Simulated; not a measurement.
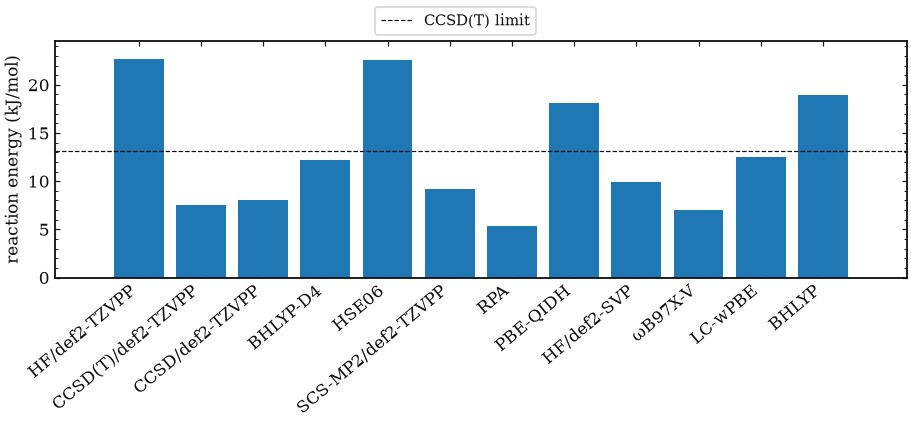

Electronic reaction energy of HfHSeCl₃ ([Cl][Hf]([Cl])([Cl])[SeH]) + C₃H₉N (CC(C)N) → C₃H₈Cl₃HfN (CC(C)[NH][Hf]([Cl])([Cl])[Cl]) + H₂Se ([SeH2]) (SMILES in brackets) at several levels (functionals in def2-TZVPP unless a basis is named), isolated molecules at PBE0-D4 triple-zeta geometries, minima by their frequencies, no zero-point or thermal terms. The line is frozen-core CCSD(T) at the basis limit (MP2 extrapolated from triple and quadruple zeta, plus CCSD(T) less MP2 in a smaller set). RPA and PBE-QIDH hold a correlation term that converges slowly with the basis, so part of the distance to the limit is basis error. No dispersion term is added to HSE06, PBE-QIDH, LC-wPBE and BHLYP. The distance of CCSD(T)/def2-TZVPP, CCSD/def2-TZVPP, SCS-MP2/def2-TZVPP and HF/def2-SVP to the limit includes basis error. Core potentials past Kr. The limit lies 5.6 kJ/mol from CCSD(T)/def2-TZVPP, so the line itself is uncertain by a part of that.

What do zero-point energy and temperature add?

Zero-point change −12.4 kJ/mol; at 298.15 K and 1 bar the CCSD(T) limit plus thermal terms gives an enthalpy of reaction of 2.5 and a free energy of 8.3 kJ/mol (harmonic PBE0-D4 modes, ideal gas).

Which level comes closest to the line (CCSD(T) limit), and which misses most?

Closest LC-wPBE (12.5 kJ/mol), against 13.1 kJ/mol; farthest HF/def2-TZVPP (22.7 kJ/mol).

Note: no scalar relativity up to krypton; outer-core shells are correlated without core-valence functions, which makes the correlated values less sure; spin-orbit coupling is left out, and with Hf it can shift these values; one conformer of each flexible molecule.
